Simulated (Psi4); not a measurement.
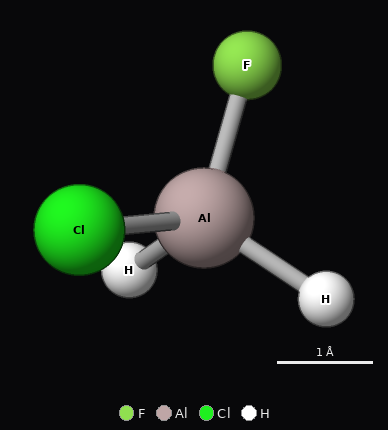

*The structure as given in the input (ball-and-stick view, seen at a tilt). Sticks mark near contacts.*

Bond lengths as drawn: Al–Cl 2.11 Å, Al–F 1.69 Å and Al–H 1.58 Å.

## Single-point calculation, with input and output: AlH2ClF (charge −1)

The run: single-point calculation of AlH2ClF, charge −1, SMILES [F][AlH2-][Cl]. Method and program: CEPA(0)/heavy-aug-cc-pVDZ, RHF (Psi4 1.11).

The geometry comes from this level: GFN2-xTB.

## Input file (calc.in)
```
memory 1600 MB

molecule {
  -1 1
  F     -2.25495349     0.21573113     2.32192539
  Al    -0.16429279     0.11774883    -0.09898385
  Cl     3.12538024    -1.87638466     0.96627366
  H     -1.38450785    -1.36404211    -2.39810025
  H      0.67837388     2.90696570    -0.79109605
  units au
  symmetry c1
}

set {
  scf_type cd
  freeze_core true
  e_convergence 1e-05
}

result = energy("cepa(0)/heavy-aug-cc-pVDZ")
print_variables()
```

Run on 1 thread of Intel Xeon (Granite Rapids), 192 GiB of memory available, shared host.

Command:
```bash
psi4 -n 1 calc.in calc.out
```

## Log
```
Psi4 1.11 release

   => Loading Basis Set <=

    Name: HEAVY-AUG-CC-PVDZ
    Role: ORBITAL
    Keyword: BASIS

         ---------------------------------------------------------
                                   SCF
                              RHF Reference
                        1 Threads,   1525 MiB Core
         ---------------------------------------------------------

  ==> Geometry <==

    Molecular point group: c1
    Full point group: C1

    Geometry (in Bohr), charge = -1, multiplicity = 1:

       Center              X                  Y                   Z               Mass
    ------------   -----------------  -----------------  -----------------  -----------------
         F           -2.993895507286     0.900174092782     1.453873202097    18.998403162730
         AL          -0.903234807286     0.802191792782    -0.967036037903    26.981538530000
         CL           2.386438222714    -1.191941697218     0.098221472097    34.968852682000
         H           -2.123449867286    -0.679599147218    -3.266152437903     1.007825032230
         H           -0.060568137286     3.591408662782    -1.659148237903     1.007825032230

  Running in c1 symmetry.

  Rotational constants: A =      0.63041  B =      0.12328  C =      0.10778 [cm^-1]
  Rotational constants: A =  18899.35212  B =   3695.94309  C =   3231.29289 [MHz]
  Nuclear repulsion =  136.186832072048588

  Charge       = -1
  Multiplicity = 1
  Electrons    = 42
  Nalpha       = 21
  Nbeta        = 21

  ==> Algorithm <==

  SCF Algorithm Type is CD.
  DIIS enabled.
  MOM disabled.
  Fractional occupation disabled.
  Guess Type is SAD.
  Energy threshold   = 1.00e-05
  Density threshold  = 1.00e-08
  Integral threshold = 1.00e-12

  ==> Primary Basis <==

  Basis Set: HEAVY-AUG-CC-PVDZ
    Blend: HEAVY-AUG-CC-PVDZ
    Number of shells: 37
    Number of basis functions: 87
    Number of Cartesian functions: 93
    Spherical Harmonics?: true
    Max angular momentum: 2

  ==> Integral Setup <==

  ==> CDJK: Cholesky-decomposed J/K Matrices <==

    J tasked:                     Yes
    K tasked:                     Yes
    wK tasked:                     No
    Integrals threads:              1
    Memory [MiB]:                1144
    Algorithm:                   Core
    Integral Cache:              NONE
    Schwarz Cutoff:             1E-12
    Cholesky tolerance:      1.00E-04
    No. Cholesky vectors:         380

  Minimum eigenvalue in the overlap matrix is 1.7451468021E-03.
  Reciprocal condition number of the overlap matrix is 3.1626765981E-04.
    Using symmetric orthogonalization.

  ==> Pre-Iterations <==

  SCF Guess: Superposition of Atomic Densities via on-the-fly atomic UHF (no occupation information).

   -------------------------
    Irrep   Nso     Nmo
   -------------------------
     A         87      87
   -------------------------
    Total      87      87
   -------------------------

  ==> Iterations <==

                        Total Energy        Delta E     RMS |[F,P]|

   @RHF iter SAD:  -801.20746160452416   -8.01207e+02   0.00000e+00
   @RHF iter   1:  -802.15795594403176   -9.50494e-01   4.77115e-03 ADIIS/DIIS
   @RHF iter   2:  -802.20633483341669   -4.83789e-02   3.15209e-03 ADIIS/DIIS
   @RHF iter   3:  -802.22896863200936   -2.26338e-02   2.29177e-04 ADIIS/DIIS
   @RHF iter   4:  -802.22926363504735   -2.95003e-04   6.57864e-05 DIIS
   @RHF iter   5:  -802.22929875448494   -3.51194e-05   1.19019e-05 DIIS
   @RHF iter   6:  -802.22930053025721   -1.77577e-06   2.98519e-06 DIIS
   @RHF iter   7:  -802.22930063039371   -1.00137e-07   7.39201e-07 DIIS
   @RHF iter   8:  -802.22930063594379   -5.55008e-09   1.62413e-07 DIIS
   @RHF iter   9:  -802.22930063621232   -2.68528e-10   3.75166e-08 DIIS
   @RHF iter  10:  -802.22930063622925   -1.69393e-11   7.08004e-09 DIIS
  Energy and wave function converged.

  ==> Post-Iterations <==

    Orbital Energies [Eh]
    ---------------------

    Doubly Occupied:

       1A   -104.615795     2A    -58.280503     3A    -26.054293
       4A    -10.345866     5A     -7.812803     6A     -7.810960
       7A     -7.810898     8A     -4.693044     9A     -3.009106
      10A     -3.007584    11A     -3.006730    12A     -1.330280
      13A     -0.882795    14A     -0.472683    15A     -0.415835
      16A     -0.415579    17A     -0.361619    18A     -0.286178
      19A     -0.281649    20A     -0.259564    21A     -0.208364

    Virtual:

      22A      0.140869    23A      0.144008    24A      0.145640
      25A      0.173612    26A      0.261040    27A      0.288759
      28A      0.294825    29A      0.298969    30A      0.307375
      31A      0.317053    32A      0.319331    33A      0.350646
      34A      0.374956    35A      0.405162    36A      0.413275
      37A      0.440095    38A      0.484055    39A      0.498570
      40A      0.524152    41A      0.544962    42A      0.593066
      43A      0.601190    44A      0.619009    45A      0.647261
      46A      0.662243    47A      0.670667    48A      0.711260
      49A      0.711387    50A      0.800450    51A      0.815924
      52A      0.837564    53A      0.872562    54A      0.912940
      55A      0.962216    56A      1.102548    57A      1.153167
      58A      1.188915    59A      1.302954    60A      1.337006
      61A      1.348051    62A      1.556487    63A      1.585020
      64A      1.619096    65A      1.622980    66A      1.654486
      67A      1.678063    68A      1.684236    69A      1.698666
      70A      1.729979    71A      1.734663    72A      1.780302
      73A      1.883076    74A      1.947997    75A      1.976238
      76A      2.068226    77A      2.158334    78A      2.254842
      79A      2.338391    80A      2.433792    81A      2.455554
      82A      3.091243    83A      5.134620    84A      5.139067
      85A      5.243942    86A      5.250648    87A      5.286597

    Final Occupation by Irrep:
              A
    DOCC [    21 ]
    NA   [    21 ]
    NB   [    21 ]

  @RHF Final Energy:  -802.22930063622925

   => Energetics <=

    Nuclear Repulsion Energy =            136.1868320720485883
    One-Electron Energy =               -1394.1080114138467252
    Two-Electron Energy =                 455.6918787055687403
    Total Energy =                       -802.2293006362292545

Computation Completed

Properties will be evaluated at   0.000000,   0.000000,   0.000000 [a0]

Properties computed using the SCF density matrix

 Multipole Moments:

 ------------------------------------------------------------------------------------
     Multipole            Electronic (a.u.)      Nuclear  (a.u.)        Total (a.u.)
 ------------------------------------------------------------------------------------

 L = 1.  Multiply by 2.5417464519 to convert [e a0] to [Debye]
 Dipole X            :          0.7453017           -0.3016803            0.4436214
 Dipole Y            :         -1.5440801            1.1788608           -0.3652193
 Dipole Z            :          3.1463995           -2.7421453            0.4042541
 Magnitude           :                                                    0.7025714

 ------------------------------------------------------------------------------------

	total time  =          5 seconds =       0.08 minutes
 MINTS: Wrapper to libmints.

   Calculation information:
      Number of threads:                 1
      Number of atoms:                   5
      Number of AO shells:              37
      Number of SO shells:              37
      Number of primitives:            141
      Number of atomic orbitals:        93
      Number of basis functions:        87

      Number of irreps:                  1
      Integral cutoff                 1.00e-12
      Number of functions per irrep: [  87 ]

 OEINTS: Overlap, kinetic, potential, dipole, and quadrupole integrals
         stored in file 35.

      Computing two-electron integrals...done
      Computed 7125274 non-zero two-electron integrals.
        Stored in file 33.

        ==> Transform all two-electron integrals <==

	Presorting SO-basis two-electron integrals.
	Sorting File: SO Ints (nn|nn) nbuckets = 1
	Constructing frozen core operators
	Starting first half-transformation.
	Sorting half-transformed integrals.
	First half integral transformation complete.
	Starting second half-transformation.
	Two-electron integral transformation complete.

	total time  =          2 seconds =       0.03 minutes

        **********************************************************
        *                                                        *
        *                   CCSD Integral Sort                   *
        *                                                        *
        **********************************************************

        CC integral sort will use                    223.78 mb

        Number of (ab|cd) temporary files:                2
        Number of (ab|ci) temporary files:                3
        Starting temporary file number:                 270

        Initial sort........done.

        Sort (IJ|KL)........done.
        Sort (IJ|KA) 1/2....done.
        Sort (IJ|KA) 2/2....done.
        Sort (IA|JB)........done.
        Sort (IJ|AB)........done.
        Sort (IA|BC) 1/3....done.
        Sort (IA|BC) 2/3....done.
        Sort (IA|BC) 3/3....done.
        Sort (AB|CD) 1/2....done.
        Sort (AB|CD) 2/2....done.

	total time  =          0 seconds =       0.00 minutes

        *******************************************************
        *                                                     *
        *                       CEPA(0)                       *
        *        Coupled Electron Pair Approximation          *
        *                  (Linearized CCSD)                  *
        *                                                     *
        *                                                     *
        *******************************************************

  ==> Input parameters <==

        Freeze core orbitals?                 yes
        Use frozen natural orbitals?           no
        r_convergence:                  1.000e-07
        e_convergence:                  1.000e-05
        Number of DIIS vectors:                 8
        Number of frozen core orbitals:        11
        Number of active occupied orbitals:    10
        Number of active virtual orbitals:     66
        Number of frozen virtual orbitals:      0

  ==> Memory <==

        available memory =                           1525.88 mb
        minimum memory requirements for QCISD =        10.06 mb
        (T) algorithm:                                  7.19 mb (low-memory)
        memory requirements for QCISD(T) =              7.19 mb

  ==> Define tiling <==

        v(ab,cd) diagrams will be evaluated in   1 blocks.
        v(ab,ci) diagrams will be evaluated in   1 blocks over ov2.
        v(ab,ci) diagrams will be evaluated in   1 blocks over ov.

  Allocate cpu memory (    47.35 mb).....done.
  Initialize cpu memory..................done.

  Begin CEPA(0) iterations

   Iter  DIIS          Energy       d(Energy)          |d(T)|     time
      0   0 1   -0.4421525105   -0.4421525105    0.3253074019        0
      1   1 1   -0.4641609193   -0.0220084088    0.0691074320        0
      2   2 1   -0.4786364136   -0.0144754943    0.0250250943        1
      3   3 1   -0.4805671591   -0.0019307455    0.0122844951        0
      4   4 1   -0.4810024587   -0.0004352996    0.0032488111        0
      5   5 1   -0.4810432552   -0.0000407965    0.0013969735        0
      6   6 1   -0.4810491223   -0.0000058671    0.0004652903        0
      7   7 1   -0.4810499678   -0.0000008455    0.0002107776        0
      8   8 1   -0.4810500992   -0.0000001314    0.0000785372        0
      9   8 2   -0.4810501208   -0.0000000216    0.0000339925        0
     10   8 3   -0.4810501242   -0.0000000033    0.0000152820        0
     11   8 4   -0.4810501249   -0.0000000007    0.0000057034        0
     12   8 5   -0.4810501250   -0.0000000001    0.0000022360        1
     13   8 6   -0.4810501250   -0.0000000000    0.0000008755        0
     14   8 7   -0.4810501250   -0.0000000000    0.0000003490        0
     15   8 8   -0.4810501250   -0.0000000000    0.0000001456        0
     16   8 1   -0.4810501250   -0.0000000000    0.0000000582        0

  CEPA(0) iterations converged!

  CEPA(0) variational energy:      -0.481050125022
  CEPA(0) transition energy:       -0.481050125878

        OS SCS-MP2 correlation energy:          -0.397016669176
        SS SCS-MP2 correlation energy:          -0.037101762060
        SCS-MP2 correlation energy:             -0.434118431236
      * SCS-MP2 total energy:                 -802.663419067465

        OS MP2 correlation energy:              -0.330847224313
        SS MP2 correlation energy:              -0.111305286181
        MP2 correlation energy:                 -0.442152510494
      * MP2 total energy:                     -802.671453146723

        OS CEPA(0) correlation energy:          -0.377390598101
        SS CEPA(0) correlation energy:          -0.103659527776
        CEPA(0) correlation energy:             -0.481050125022
      * CEPA(0) total energy:                 -802.710350761251

  Total time for CEPA(0) iterations:       1.04 s (user)
                                        0.61 s (system)
                                           2 s (total)

  Time per iteration:                   0.06 s (user)
                                        0.04 s (system)
                                        0.12 s (total)

	total time  =          2 seconds =       0.03 minutes

  Variable Map:
  ----------------------------------------------------------------------------
  "CEPA(0) CORRELATION ENERGY"               =>      -0.481050125022
  "CEPA(0) DOUBLES ENERGY"                   =>      -0.481050125878
  "CEPA(0) OPPOSITE-SPIN CORRELATION ENERGY" =>      -0.377390598101
  "CEPA(0) SAME-SPIN CORRELATION ENERGY"     =>      -0.103659527776
  "CEPA(0) SINGLES ENERGY"                   =>       0.000000000000
  "CEPA(0) TOTAL ENERGY"                     =>    -802.710350761251
  "CURRENT CORRELATION ENERGY"               =>      -0.481050125022
  "CURRENT ENERGY"                           =>    -802.710350761251
  "CURRENT REFERENCE ENERGY"                 =>    -802.229300636229
  "DD SOLVATION ENERGY"                      =>       0.000000000000
  "HF KINETIC ENERGY"                        =>     802.368774472315
  "HF POTENTIAL ENERGY"                      =>   -1604.598075108544
  "HF TOTAL ENERGY"                          =>    -802.229300636229
  "HF VIRIAL RATIO"                          =>       1.999826172403
  "LCCSD CORRELATION ENERGY"                 =>      -0.481050125022
  "LCCSD DOUBLES ENERGY"                     =>      -0.481050125878
  "LCCSD OPPOSITE-SPIN CORRELATION ENERGY"   =>      -0.377390598101
  "LCCSD SAME-SPIN CORRELATION ENERGY"       =>      -0.103659527776
  "LCCSD SINGLES ENERGY"                     =>       0.000000000000
  "LCCSD TOTAL ENERGY"                       =>    -802.710350761251
  "MP2 CORRELATION ENERGY"                   =>      -0.442152510494
  "MP2 DOUBLES ENERGY"                       =>      -0.442152510494
  "MP2 OPPOSITE-SPIN CORRELATION ENERGY"     =>      -0.330847224313
  "MP2 SAME-SPIN CORRELATION ENERGY"         =>      -0.111305286181
  "MP2 SINGLES ENERGY"                       =>       0.000000000000
  "MP2 TOTAL ENERGY"                         =>    -802.671453146723
  "NUCLEAR REPULSION ENERGY"                 =>     136.186832072049
  "ONE-ELECTRON ENERGY"                      =>   -1394.108011413847
  "PCM POLARIZATION ENERGY"                  =>       0.000000000000
  "PE ENERGY"                                =>       0.000000000000
  "SCF ITERATION ENERGY"                     =>    -802.229300636229
  "SCF ITERATIONS"                           =>      10.000000000000
  "SCF TOTAL ENERGY"                         =>    -802.229300636229
  "TWO-ELECTRON ENERGY"                      =>     455.691878705569

  Array Variable Map:
  ----------------------------------------------------------------------------
  "CURRENT DIPOLE"                           =>       0.443621426917 ... 0.404254139320 1 by 3
  "SCF DIPOLE"                               =>       0.443621426917 ... 0.404254139320 1 by 3
  "SCF TOTAL ENERGIES"                       =>    -801.207461604524 ... -802.229300636229 1 by 11

    Psi4 run time: 0:00:10.93
```

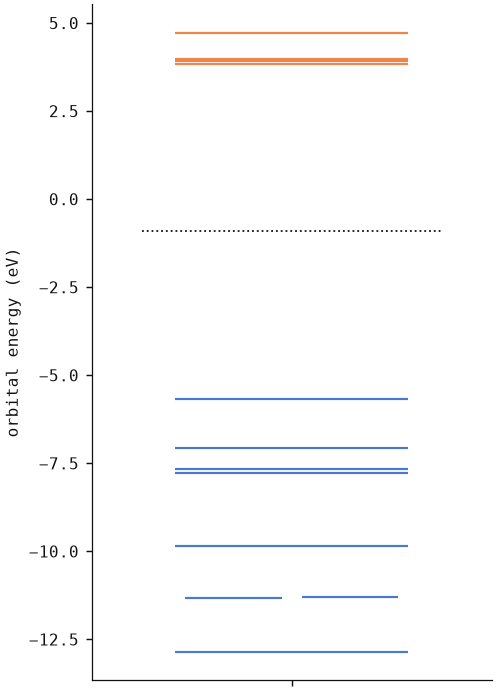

*Orbital energies near the frontier (SCF reference); the dotted line parts filled from empty levels, and levels within 0.02 eV of each other stand side by side.*

Highest filled −5.67 eV, lowest empty 3.83 eV, 9.50 eV apart.

## Summary

```json
{"quantity": "outcome", "value": "converged"}
{"quantity": "total energy", "value": "−802.710351 hartree"}
{"quantity": "SCF energy", "value": "−802.229301 hartree"}
{"quantity": "MP2 energy", "value": "−802.671453 hartree"}
{"quantity": "correlation energy", "value": "−0.481050 hartree"}
{"quantity": "basis functions", "value": "87"}
{"quantity": "HOMO of the SCF reference", "value": "−5.67 eV"}
{"quantity": "LUMO of the SCF reference", "value": "3.83 eV"}
{"quantity": "wall time", "value": "12 s"}
{"quantity": "peak memory", "value": "0.71 GiB"}
```

## Remarks

Settings chosen away from the usual ones: e_convergence set to 1e-05.
